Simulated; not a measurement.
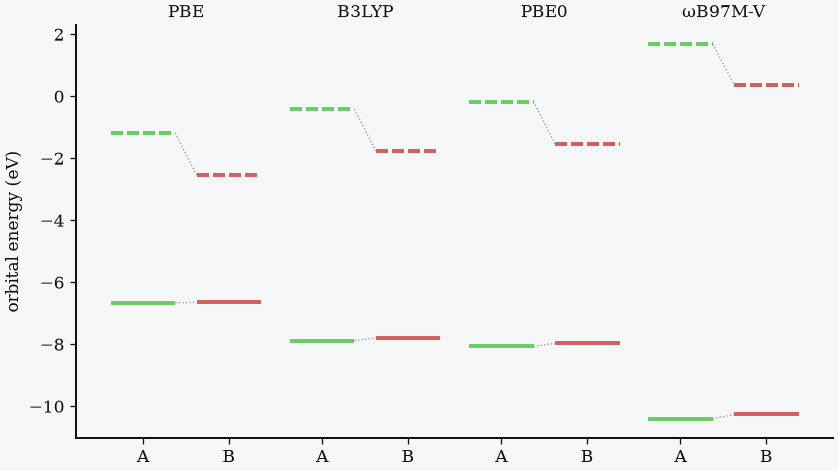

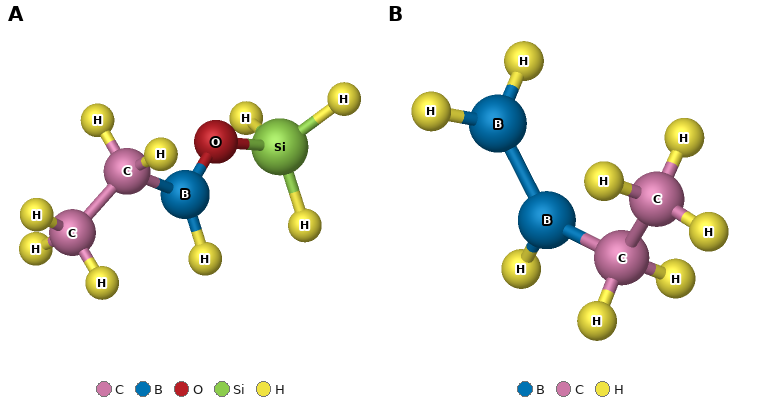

One change: A, C₂H₉BOSi (SMILES CCBO[SiH3]), becomes B, C₂H₈B₂ (SMILES BBCC). SiH₃O (bound through O) on B is replaced by BH₂. HOMO (solid) and LUMO (dashed) computed in def2-TZVPP at PBE0-D4/def2-TZVP geometries, both minima by their frequencies, gas phase. Empty levels above zero depend strongly on the basis.

Q: What does the change do to HOMO and LUMO?

A: PBE: the HOMO rises by 0.02 eV, the LUMO falls by 1.36 eV, and the separation goes from 5.47 to 4.09 eV. B3LYP: the HOMO rises by 0.08 eV, the LUMO falls by 1.35 eV, and the separation goes from 7.46 to 6.03 eV. PBE0: the HOMO rises by 0.10 eV, the LUMO falls by 1.37 eV, and the separation goes from 7.90 to 6.43 eV. ωB97M-V: the HOMO rises by 0.15 eV, the LUMO falls by 1.31 eV, and the separation goes from 12.09 to 10.63 eV.

Q: Do the functionals agree on the effect?

A: They agree on the direction for both levels; the HOMO shift lies between 0.02 and 0.15 eV and the LUMO shift between −1.37 and −1.31 eV, while the separations themselves differ by up to 6.6 eV between functionals.

Caveats: one conformer of each flexible molecule.
